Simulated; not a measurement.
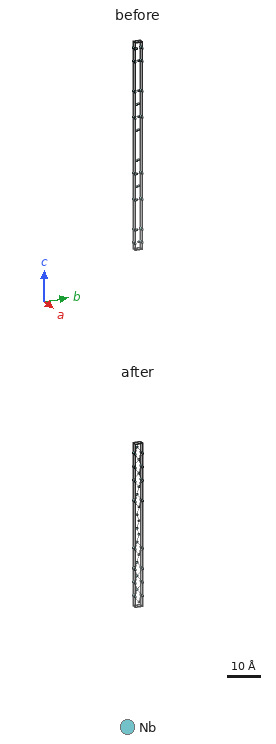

The structure of crystalline Nb (built on the C_166 type) (coarse preliminary run) before (top) and after (bottom) a relaxation, at one scale.

A ball-and-stick model of the conventional cell (3 times the calculation's cell), seen slightly off an axis. Lengths and directions refer to the drawn axes.

Case: C type (R-3m, No. 166).

The calculation used an electronic-structure code, DFT PBE, scalar-relativistic, plane waves, PAW.

Input
```yaml
crystal:
  lattice:
    - [1.5005984841, 0.8663709387, 21.7566501701]
    - [-1.5005984841, 0.8663709387, 21.7566501701]
    - [0.0, -1.7327418775, 21.7566501701]
  atoms:
    - { symbol: Nb, position: [0.239, 0.239, 0.239] }
    - { symbol: Nb, position: [0.761, 0.761, 0.761] }
    - { symbol: Nb, position: [0.094, 0.094, 0.094] }
    - { symbol: Nb, position: [0.906, 0.906, 0.906] }
    - { symbol: Nb, position: [0.031, 0.031, 0.031] }
    - { symbol: Nb, position: [0.969, 0.969, 0.969] }
    - { symbol: Nb, position: [0.365, 0.365, 0.365] }
    - { symbol: Nb, position: [0.635, 0.635, 0.635] }
basis:
  ecutwfc: 420
kpoints:
  mp_grid: { grid: [6, 6, 6] }
hamiltonian:
  xc: pbe
scf:
  occupations: { method: gaussian, width: 0.1 }
  lower_state_search: "off"
output:
  forces: true
  stress: true
  eigenvalues: true
relax:
  adjacent_minimum: "off"
  f_tol: 0.04
  max_steps: 70
  cell: { stress_tol: 0.4 }
```

Question: Describe what moved and what it gained.

Answer: The largest moves relative to the cell, 2.66 Å, are those of Nb3 and Nb4. Nb4 goes along −c. The volume changes by −11.6 %, with a = b 3.001 → 3.183 Å (+6.1 %), c 65.270 → 51.290 Å (−21.4 %). Among the contacts that change: Nb3–Nb4 9.643 → 2.812 Å, Nb1–Nb6 4.482 → 2.808 Å, Nb7–Nb8 4.482 → 2.836 Å, Nb1–Nb4 1.733 → 2.838 Å. New bonds form: Nb1–Nb6 (4.48 → 2.81 Å), Nb2–Nb5 (4.48 → 2.81 Å), Nb3–Nb4 (9.64 → 2.81 Å), Nb7–Nb8 (4.48 → 2.84 Å). Bond angles that change, for instance: Nb3–Nb2–Nb3 120.0° → 68.2°, Nb7–Nb5–Nb7 119.9° → 69.2°. The space group stays R-3m (No. 166). After 42 accepted moves (44 points after the start) the energy has fallen by 14378 meV per atom. Largest force component: 0.39 eV/Å at the start, 0.031 eV/Å at the end. The pressure goes from 268.27 to 0.04 GPa. The line search rejected the trial step at point 32 of the run. At 1 point the geometry stayed and the basis and grid were re-selected for the new cell (energy shift of less than 0.05 meV per atom at most each time). The run took of the order of 8 core-minutes on a shared host.
